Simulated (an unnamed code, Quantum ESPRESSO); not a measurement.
# 1T-PtSSe, 1 layer: the energy at a withheld member of a series

Method. Quantum ESPRESSO 7.5, PBE, GBRV ultrasoft. Cell and atoms are first relaxed; each strained cell is then held and the atoms relax in it. A periodic run with 15 Å of vacuum in the starting cell and a dipole correction gives the vacuum levels, and bands follow along a path. The bands are repeated with spin-orbit coupling and fully relativistic files. The series steps biaxial strain. Energies count from the lowest.

| biaxial strain | energy (eV) |
| --- | --- |
| -4 % | 0.1187 |
| -3 % | 0.0666 |
| -2 % | 0.0296 |
| -1 % | 0.0075 |
| 0 % | 0.0000 |
| 2 % | 0.0270 |
| 3 % | 0.0603 |
| 4 % | 0.1062 |

One more run was made and is withheld. What is the energy at 1 %?

By hand: The rows at 0 % and 2 % give a slope of (0.0270 − (0.0000))/(2 − (0)) = 0.0135, so a straight line gives 0.0135 eV. A parabola through these and the row at -1 % gives 0.0065 eV.

**The withheld run.** 0.0066 eV. The line misses by +0.0069 and the parabola by −0.0001 eV. The parabola does better.

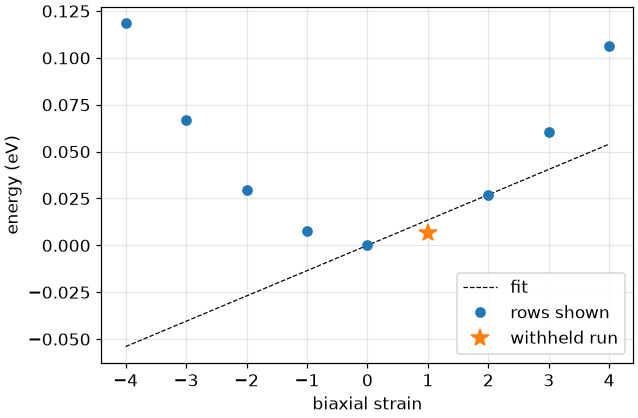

The rows shown, the fit and the withheld run.

**Limits.** Semilocal gaps are too small; the 1×1 cell can't ripple over many cells under compression as a free sheet would. These values are without spin-orbit coupling.

Measured cost of this study's runs, whether or not they are used above (PtSeS, 3 atoms), all on 4 MPI ranks of Arm Neoverse N1, shared host:

| program | run | level | k-mesh | cutoff | runs | wall time |
| --- | --- | --- | --- | --- | --- | --- |
| Quantum ESPRESSO's pw.x | relaxation of atoms | PBE | 12×12×1 | 50 Ry | 9 | 40 s to 4.8 min each |
| Quantum ESPRESSO's pw.x | SCF | PBE | 12×12×1 | 40 Ry | 9 | 89 s to 1.7 min each |
| Quantum ESPRESSO's pp.x | post-processing | PBE | – | – | 9 | 1.5 to 1.6 s each |
| Quantum ESPRESSO's pw.x | bands at fixed density | PBE | – | 40 Ry | 9 | 51 to 54 s each |
| Quantum ESPRESSO's pw.x | SCF | PBE, spin-orbit | 6×6×1 | 78 Ry | 9 | 92 s to 2.2 min each |
| Quantum ESPRESSO's pw.x | bands at fixed density | PBE, spin-orbit | – | 78 Ry | 9 | 4.2 to 6.3 min each |

Each time is that of one step. Some steps read the files of earlier runs, which need not all be listed here.
